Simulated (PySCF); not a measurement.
## BSiH3ClO4: EPR calculation

- system: BSiH3ClO4, multiplicity 2
- method: UKS BHandHLYP, IGLO-III on B Cl O Si, pcH-1 on H, non-relativistic, mean-field spin-orbit, GIAO (PySCF 2.14.0)

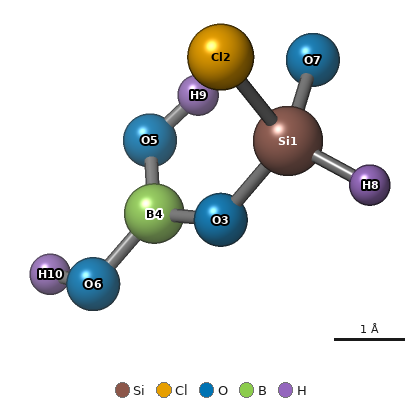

Fig. 1: The structure (ball-and-stick view, seen at a tilt; atoms are numbered from 1 in the order of the input).

## Input
```
{"job": {"kind": "epr", "xc": "BHandHLYP"}, "charge": 0, "multiplicity": 2}
Si    -1.466076     0.039437    -0.710296
Cl    -2.541625     1.215066     0.579305
O      0.113743     0.440906    -0.766913
B      1.149803     0.166681     0.119197
O      1.052501    -0.797129     1.071773
O      2.273081     0.908247    -0.008330
O     -1.655546    -1.431327     0.096629
H     -2.032189     0.060014    -2.068828
H      0.211106    -1.274583     1.051175
H      2.936783     0.647094     0.637775
```

The first line tells a small driver script what to run in PySCF; the rest is the geometry in Å.

Launched with:
```bash
OMP_NUM_THREADS=1 python <driver script> task.json out
```

## Output
```
UKS, coarse grid
  cycle   1  E = -1077.02374225  |g| = 9.45e-01
  cycle   2  E = -1076.37881345  |g| = 1.59e+00
  cycle   3  E = -1077.43984319  |g| = 2.23e-01
  cycle   4  E = -1077.46625447  |g| = 1.86e-01
  cycle   5  E = -1077.48485073  |g| = 5.27e-02
  cycle   6  E = -1077.48939982  |g| = 1.87e-02
  cycle   7  E = -1077.48991154  |g| = 1.29e-02
  cycle   8  E = -1077.49025719  |g| = 8.18e-03
  cycle   9  E = -1077.49064731  |g| = 6.47e-03
  cycle  10  E = -1077.49095540  |g| = 5.00e-03
  cycle  11  E = -1077.49121355  |g| = 4.27e-03
  cycle  12  E = -1077.49136339  |g| = 3.94e-03
  cycle  13  E = -1077.49150539  |g| = 3.69e-03
  cycle  14  E = -1077.49166031  |g| = 3.48e-03
  cycle  15  E = -1077.49207770  |g| = 2.94e-03
  cycle  16  E = -1077.49221721  |g| = 2.41e-03
  cycle  17  E = -1077.49237322  |g| = 2.21e-03
  cycle  18  E = -1077.49247181  |g| = 1.69e-03
  cycle  19  E = -1077.49251632  |g| = 7.88e-04
  cycle  20  E = -1077.49253629  |g| = 1.60e-03
  cycle  21  E = -1077.49253768  |g| = 2.74e-04
UKS, final grid
  cycle   1  E = -1077.49248502  |g| = 2.09e-04
  cycle   2  E = -1077.49248511  |g| = 2.01e-04
  cycle   3  E = -1077.49248516  |g| = 1.32e-04
  cycle   4  E = -1077.49248527  |g| = 1.22e-04
  cycle   5  E = -1077.49248539  |g| = 1.14e-04
  cycle   6  E = -1077.49248571  |g| = 9.48e-05
  cycle   7  E = -1077.49248606  |g| = 6.48e-05
  cycle   8  E = -1077.49248621  |g| = 4.46e-05
  cycle   9  E = -1077.49248625  |g| = 3.45e-05
  cycle  10  E = -1077.49248628  |g| = 1.87e-05
  cycle  11  E = -1077.49248628  |g| = 9.04e-06
E = -1077.49248628 Eh   <S^2> = 0.7546 (exact 0.7500)
g shifts (ppm)      1          2          3
  rmc          -300       -300       -300
  gc            -21         44         49
  oz_so         489       8471      44246
  total         169       8215      43996
hyperfine (MHz)  atom isotope    a_iso     a_fc   dipolar eigenvalues
    0  29Si      39.10      39.10     -1.49     -0.81      2.30
    1  35Cl       9.04       9.04    -13.13    -12.50     25.64
    2   17O       0.63       0.63     -2.95      1.34      1.61
    3   11B      -0.16      -0.16     -0.70     -0.66      1.36
    4   17O       0.69       0.69     -0.35     -0.01      0.36
    5   17O      -0.02      -0.02     -0.20      0.03      0.17
    6   17O     -59.03     -59.03   -265.18    131.21    133.97
    7    1H       7.52       7.52     -3.89     -3.28      7.17
    8    1H       1.06       1.06     -7.54     -6.05     13.59
    9    1H      -0.02      -0.02     -0.58     -0.57      1.15
```

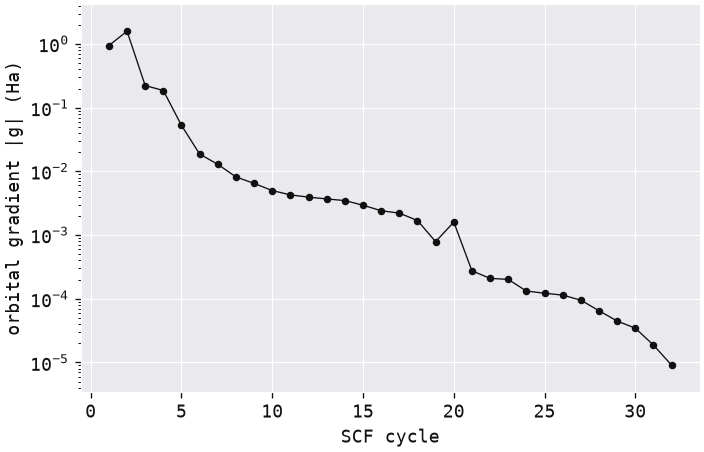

Fig. 2: Convergence of the self-consistent field: orbital gradient |g| against the SCF cycle. All cycles printed in the log are drawn one after another.

## Summary

```json
{"quantity": "outcome", "value": "converged"}
{"quantity": "total energy", "value": "−1077.492486 hartree"}
{"quantity": "⟨S²⟩", "value": "0.755"}
{"quantity": "isotropic g", "value": "2.0198"}
{"quantity": "hardware", "value": "1 CPU thread, shared host"}
{"quantity": "wall time", "value": "1.7 min"}
{"quantity": "peak memory", "value": "1.2 GiB"}
```

## Notes

Checks after the run noted: orbitally degenerate or nearly so: second-order g, spin-orbit hyperfine and D do not apply.

Hardware: one thread of Arm Neoverse V1. The machine was shared with other jobs.
